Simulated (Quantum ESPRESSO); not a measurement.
# Band extrema and thermoelectric coefficients of ZnS (4H polytype, cell built by hand)

How do electrons and holes move in ZnS (4H polytype, cell built by hand)? Find the band edges, their curvature and the transport coefficients against doping.

Main program and level: Quantum ESPRESSO 7.5; DFT PBEsol, scalar-relativistic, plane waves, GBRV ultrasoft pseudopotentials.

### Step 1. Starting point

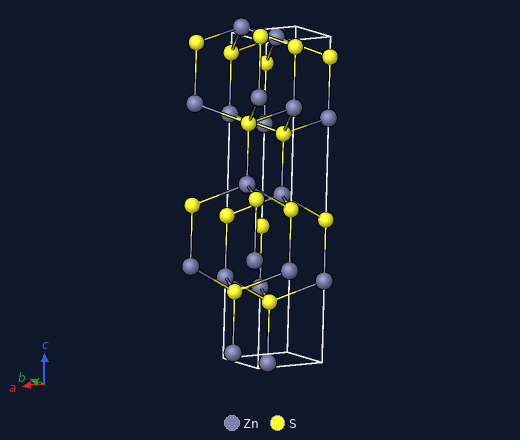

The cell as given, from a free direction (zinc blue, sulfur yellow). 1×2×1 cells are drawn. Some periodic images of atoms are drawn too.

### Step 2. A first look on a coarse mesh

A cheap first run: it tells metal from semiconductor and sets the mesh and the occupations of what follows.

Contents of probe.in:

```
&control
   calculation = 'scf'
   prefix = 'x'
   outdir = './tmp'
   pseudo_dir = './pseudo'
   tprnfor = .true.
   tstress = .true.
   verbosity = 'high'
/
&system
   ibrav = 0
   nat = 8
   ntyp = 2
   ecutwfc = 45.0
   ecutrho = 270.0
   occupations = 'smearing'
   smearing = 'gaussian'
   degauss = 0.01
/
&electrons
   conv_thr = 1.0d-07
   mixing_beta = 0.7
   electron_maxstep = 100
/
ATOMIC_SPECIES
 Zn     65.3800  Zn.upf
 S      32.0600  S.upf
CELL_PARAMETERS angstrom
     3.823000000    0.000000000    0.000000000
    -1.911500000    3.310815000    0.000000000
     0.000000000    0.000000000   12.485866000
ATOMIC_POSITIONS crystal
 Zn     0.666667000   0.333333000   0.000000000
 Zn     0.000000000   0.000000000   0.250000000
 Zn     0.333333000   0.666667000   0.500000000
 Zn     0.000000000   0.000000000   0.750000000
 S      0.666667000   0.333333000   0.187500000
 S      0.000000000   0.000000000   0.437500000
 S      0.333333000   0.666667000   0.687500000
 S      0.000000000   0.000000000   0.937500000
K_POINTS automatic
 6 6 2 0 0 0
```

On the command line:

```bash
OMP_NUM_THREADS=1 mpirun -n 4 pw.x -nk 4 -in probe.in > probe.out
```

What it wrote:

```text
Program PWSCF v.7.5

     This program is part of the open-source Quantum ESPRESSO suite
     for quantum simulation of materials; please cite
         "P. Giannozzi et al., J. Phys.:Condens. Matter 21 395502 (2009);
         "P. Giannozzi et al., J. Phys.:Condens. Matter 29 465901 (2017);
         "P. Giannozzi et al., J. Chem. Phys. 152 154105 (2020);
     in publications or presentations arising from this work. More details at

     Message from routine setup:
     using ibrav=0 with symmetry is DISCOURAGED, use correct ibrav instead

     G-vector sticks info
     --------------------
     sticks:   dense  smooth     PW     G-vecs:    dense   smooth      PW
     Sum         955     649    199                79785    43517    7057

     Using Slab Decomposition

     bravais-lattice index     =            0
     lattice parameter (alat)  =       7.2244  a.u.
     unit-cell volume          =    1066.4843 (a.u.)^3
     number of atoms/cell      =            8
     number of atomic types    =            2
     number of electrons       =       104.00
     number of Kohn-Sham states=           62
     kinetic-energy cutoff     =      45.0000  Ry
     charge density cutoff     =     270.0000  Ry
     scf convergence threshold =      1.0E-07
     mixing beta               =       0.7000
     number of iterations used =            8  plain     mixing
     Exchange-correlation= SLA  PW   PSX  PSC
                           (   1   4  10   8   0   0   0)

     celldm(1)=   7.224423  celldm(2)=   0.000000  celldm(3)=   0.000000
     celldm(4)=   0.000000  celldm(5)=   0.000000  celldm(6)=   0.000000

     crystal axes: (cart. coord. in units of alat)
               a(1) = (   1.000000   0.000000   0.000000 )
               a(2) = (  -0.500000   0.866025   0.000000 )
               a(3) = (   0.000000   0.000000   3.265986 )

     reciprocal axes: (cart. coord. in units 2 pi/alat)
               b(1) = (  1.000000  0.577350 -0.000000 )
               b(2) = (  0.000000  1.154701  0.000000 )
               b(3) = (  0.000000 -0.000000  0.306186 )

     PseudoPot. # 1 for Zn read from file:
     ./pseudo/Zn.upf
     Pseudo is Ultrasoft, Zval = 20.0
     Using radial grid of  943 points,  6 beta functions with:
                l(1) =   0
                l(2) =   0
                l(3) =   1
                l(4) =   1
                l(5) =   2
                l(6) =   2
     Q(r) pseudized with  8 coefficients,  rinner =    1.100   1.100   1.100
                                                       1.100   1.100

     PseudoPot. # 2 for S  read from file:
     ./pseudo/S.upf
     Pseudo is Ultrasoft + core correction, Zval =  6.0
     Using radial grid of  907 points,  6 beta functions with:
                l(1) =   0
                l(2) =   0
                l(3) =   1
                l(4) =   1
                l(5) =   2
                l(6) =   2
     Q(r) pseudized with  8 coefficients,  rinner =    1.300   1.300   1.300
                                                       1.300   1.300

     atomic species   valence    mass     pseudopotential
     Zn               20.00    65.38000     Zn( 1.00)
     S                 6.00    32.06000     S ( 1.00)

     12 Sym. Ops. (no inversion) found ( 6 have fractional translation)

                                    s                        frac. trans.

      isym =  1     identity

 cryst.   s( 1) = (     1          0          0      )
                  (     0          1          0      )
                  (     0          0          1      )

 cart.    s( 1) = (  1.0000000  0.0000000  0.0000000 )
                  (  0.0000000  1.0000000  0.0000000 )
                  (  0.0000000  0.0000000  1.0000000 )

      isym =  2     180 deg rotation - cart. axis [0,0,1]

 cryst.   s( 2) = (    -1          0          0      )    f =(  0.0000000 )
                  (     0         -1          0      )       (  0.0000000 )
                  (     0          0          1      )       (  0.5000000 )

 cart.    s( 2) = ( -1.0000000  0.0000000  0.0000000 )    f =(  0.0000000 )
                  (  0.0000000 -1.0000000  0.0000000 )       (  0.0000000 )
                  (  0.0000000  0.0000000  1.0000000 )       (  1.6329932 )

      isym =  3      60 deg rotation - cryst. axis [0,0,1]

 cryst.   s( 3) = (     1          1          0      )    f =( -0.0000010 )
                  (    -1          0          0      )       (  0.0000000 )
                  (     0          0          1      )       (  0.5000000 )

 cart.    s( 3) = (  0.5000000 -0.8660254  0.0000000 )    f =( -0.0000010 )
                  (  0.8660254  0.5000000  0.0000000 )       (  0.0000000 )
                  (  0.0000000  0.0000000  1.0000000 )       (  1.6329932 )

      isym =  4      60 deg rotation - cryst. axis [0,0,-1]

 cryst.   s( 4) = (     0         -1          0      )    f =( -0.0000000 )
                  (     1          1          0      )       (  0.0000010 )
                  (     0          0          1      )       (  0.5000000 )

 cart.    s( 4) = (  0.5000000  0.8660254  0.0000000 )    f =( -0.0000005 )
                  ( -0.8660254  0.5000000  0.0000000 )       (  0.0000009 )
                  (  0.0000000  0.0000000  1.0000000 )       (  1.6329932 )

      isym =  5     120 deg rotation - cryst. axis [0,0,1]

 cryst.   s( 5) = (     0          1          0      )
                  (    -1         -1          0      )
                  (     0          0          1      )

 cart.    s( 5) = ( -0.5000000 -0.8660254  0.0000000 )
                  (  0.8660254 -0.5000000  0.0000000 )
                  (  0.0000000  0.0000000  1.0000000 )

      isym =  6     120 deg rotation - cryst. axis [0,0,-1]

 cryst.   s( 6) = (    -1         -1          0      )
                  (     1          0          0      )
                  (     0          0          1      )

 cart.    s( 6) = ( -0.5000000  0.8660254  0.0000000 )
                  ( -0.8660254 -0.5000000  0.0000000 )
                  (  0.0000000  0.0000000  1.0000000 )

      isym =  7     inv. 180 deg rotation - cart. axis [0,1,0]

 cryst.   s( 7) = (     1          0          0      )    f =( -0.0000010 )
                  (    -1         -1          0      )       (  0.0000000 )
                  (     0          0          1      )       (  0.5000000 )

 cart.    s( 7) = (  1.0000000  0.0000000  0.0000000 )    f =( -0.0000010 )
                  (  0.0000000 -1.0000000  0.0000000 )       (  0.0000000 )
                  (  0.0000000  0.0000000  1.0000000 )       (  1.6329932 )

[...]
11.2177  11.2178  13.0355  13.0356  13.9628  13.9629

     occupation numbers
[...]
0.0000   0.0000   0.0000   0.0000   0.0000   0.0000

          k = 0.1667 0.2887 0.0000 (  5444 PWs)   bands (ev):

  -117.9489-117.9489-117.9397-117.9396 -72.2787 -72.2787 -72.2786 -72.2786
[...]
occupation numbers
[...]
k = 0.1667 0.2887-0.1531 (  5434 PWs)   bands (ev):

  -117.9489-117.9489-117.9397-117.9396 -72.2787 -72.2787 -72.2786 -72.2786
[...]
occupation numbers
[...]
k = 0.1667 0.4811 0.0000 (  5442 PWs)   bands (ev):

  -117.9489-117.9489-117.9397-117.9396 -72.2788 -72.2787 -72.2787 -72.2786
[...]
occupation numbers
[...]
k = 0.1667 0.4811-0.1531 (  5430 PWs)   bands (ev):

  -117.9489-117.9489-117.9397-117.9396 -72.2788 -72.2787 -72.2787 -72.2786
[...]
occupation numbers
[...]
0.0000   0.0000   0.0000   0.0000   0.0000   0.0000

          k = 0.3333 0.5774 0.0000 (  5454 PWs)   bands (ev):

  -117.9489-117.9489-117.9397-117.9396 -72.2788 -72.2788 -72.2787 -72.2787
[...]
11.7578  12.4626  13.3944  13.3944  13.8702  14.5235

     occupation numbers
[...]
0.0000   0.0000   0.0000   0.0000   0.0000   0.0000

          k = 0.3333 0.5774-0.1531 (  5448 PWs)   bands (ev):

  -117.9489-117.9489-117.9397-117.9396 -72.2788 -72.2787 -72.2787 -72.2787
[...]
4.8163   4.8163   5.0178   5.0178  10.8925  10.8925  11.7647  11.7647
    12.6821  12.6822  13.3131  13.3131  13.9917  13.9917

     occupation numbers
     1.0000   1.0000   1.0000   1.0000   1.0000   1.0000   1.0000   1.0000
     1.0000   1.0000   1.0000   1.0000   1.0000   1.0000   1.0000   1.0000
     1.0000   1.0000   1.0000   1.0000   1.0000   1.0000   1.0000   1.0000
     1.0000   1.0000   1.0000   1.0000   1.0000   1.0000   1.0000   1.0000
     1.0000   1.0000   1.0000   1.0000   1.0000   1.0000   1.0000   1.0000
     1.0000   1.0000   1.0000   1.0000   1.0000   1.0000   1.0000   1.0000
     1.0000   1.0000   1.0000   1.0000   0.0000   0.0000   0.0000   0.0000
     0.0000   0.0000   0.0000   0.0000   0.0000   0.0000

     the Fermi energy is     7.4923 ev

!    total energy              =   -1941.48365124 Ry
     estimated scf accuracy    <       0.00000005 Ry
     smearing contrib. (-TS)   =      -0.00000000 Ry
     internal energy E=F+TS    =   -1941.48365124 Ry

     The total energy is F=E-TS. E is the sum of the following terms:
     one-electron contribution =   -1819.81733795 Ry
     hartree contribution      =     936.44269105 Ry
     xc contribution           =    -200.50821535 Ry
     ewald contribution        =    -857.60078900 Ry

     convergence has been achieved in   8 iterations

     Forces acting on atoms (cartesian axes, Ry/au):

     atom    1 type  1   force =     0.00000000    0.00000000   -0.00062936
     atom    2 type  1   force =    -0.00000000   -0.00000000    0.00041400
     atom    3 type  1   force =    -0.00000000   -0.00000000   -0.00062936
     atom    4 type  1   force =    -0.00000000   -0.00000000    0.00041400
     atom    5 type  2   force =    -0.00000000   -0.00000000    0.00118041
     atom    6 type  2   force =     0.00000000    0.00000000   -0.00096505
     atom    7 type  2   force =     0.00000000    0.00000000    0.00118041
     atom    8 type  2   force =    -0.00000000   -0.00000000   -0.00096505
     The non-local contrib.  to forces
     atom    1 type  1   force =     0.00000000   -0.00000000   -0.00162057
     atom    2 type  1   force =    -0.00000000    0.00000000   -0.00293277
     atom    3 type  1   force =     0.00000000    0.00000000   -0.00162057
     atom    4 type  1   force =     0.00000000    0.00000000   -0.00293277
     atom    5 type  2   force =     0.00000000    0.00000000    0.00190816
     atom    6 type  2   force =     0.00000000    0.00000000    0.00046106
     atom    7 type  2   force =    -0.00000000    0.00000000    0.00190816
     atom    8 type  2   force =     0.00000000   -0.00000000    0.00046106
     The ionic contribution  to forces
[...]
The local contribution  to forces
[...]
The core correction contribution to forces
[...]
The Hubbard contrib.    to forces
[...]
The SCF correction term to forces
     atom    1 type  1   force =    -0.00000011    0.00000007   -0.00049228
     atom    2 type  1   force =     0.00000011   -0.00000006    0.00046834
     atom    3 type  1   force =     0.00000034   -0.00000020   -0.00049228
     atom    4 type  1   force =     0.00000011   -0.00000006    0.00046834
     atom    5 type  2   force =    -0.00000000    0.00000000    0.00015887
     atom    6 type  2   force =    -0.00000000    0.00000000   -0.00013659
     atom    7 type  2   force =     0.00000000   -0.00000000    0.00015886
     atom    8 type  2   force =     0.00000000   -0.00000000   -0.00013659

     Total force =     0.002405     Total SCF correction =     0.001006
     SCF correction compared to forces is large: reduce conv_thr to get better values

     Computing stress (Cartesian axis) and pressure

          total   stress  (Ry/bohr**3)                   (kbar)     P=      -21.07
  -0.00014753   0.00000000   0.00000000          -21.70        0.00        0.00
   0.00000000  -0.00014753   0.00000000            0.00      -21.70        0.00
   0.00000000   0.00000000  -0.00013455            0.00        0.00      -19.79

     kinetic stress (kbar)  17654.29      0.00      0.00
                                0.00  17654.29      0.00
                                0.00      0.00  17654.44

     local   stress (kbar) -13396.28      0.03      0.00
                                0.03 -13396.24     -0.00
                                0.00     -0.00 -14385.82

     nonloc. stress (kbar)    750.20     -0.00      0.00
                               -0.00    750.20      0.00
                                0.00      0.00    749.44

     hartree stress (kbar)  42913.43     -0.00      0.00
                               -0.00  42913.43     -0.00
                                0.00     -0.00  43340.99

     exc-cor stress (kbar)  -6168.69     -0.00     -0.00
                               -0.00  -6168.69      0.00
                               -0.00      0.00  -6168.49

     corecor stress (kbar)  -2155.66      0.00      0.00
                                0.00  -2155.66     -0.00
                                0.00     -0.00  -2155.57

     ewald   stress (kbar) -39618.99     -0.04      0.00
                               -0.04 -39619.04     -0.00
                                0.00     -0.00 -39054.78

     hubbard stress (kbar)      0.00      0.00      0.00
                                0.00      0.00      0.00
                                0.00      0.00      0.00

     DFT-D   stress (kbar)      0.00      0.00      0.00
[...]
XDM     stress (kbar)      0.00      0.00      0.00
[...]
dft-nl  stress (kbar)      0.00      0.00      0.00
                                0.00      0.00      0.00
                                0.00      0.00      0.00

     TS-vdW  stress (kbar)      0.00      0.00      0.00
                                0.00      0.00      0.00
                                0.00      0.00      0.00

     MDB     stress (kbar)      0.00      0.00      0.00
                                0.00      0.00      0.00
                                0.00      0.00      0.00

     3D-RISM stress (kbar)      0.00      0.00      0.00
                                0.00      0.00      0.00
                                0.00      0.00      0.00

     Writing all to output data dir ./tmp/x.save/ :
     XML data file, charge density, pseudopotentials, collected wavefunctions

   JOB DONE.
```

The job ended after 29 s (4 MPI ranks of Arm Neoverse V2, shared host; peak memory 0.19 GiB).

This step gave:

| Item | Value |
| --- | --- |
| free energy | -26415.2308 eV |
| energy per atom | -3301.9038 eV |
| volume per atom | 19.75 Å³ |
| pressure | -2.106 GPa |
| gap on the ground-state mesh | 2.002 eV |

The cell starts stretched (-2.1 GPa), and the mesh shows a gap of 2.00 eV.

(Part 1 of 7 ends here.)

[Launcher and loader lines and one remark on files are left out of these logs.]

[Logs are printed without paths, hosts, clocks, repeated set-up lines and the standing remarks that a program may print on its own settings, such as how far it seeks lower states.]

[Hosts, paths, dates, database ids (printed as entryN), source tags and the programs' standing remarks are cut or masked in the printed files.]
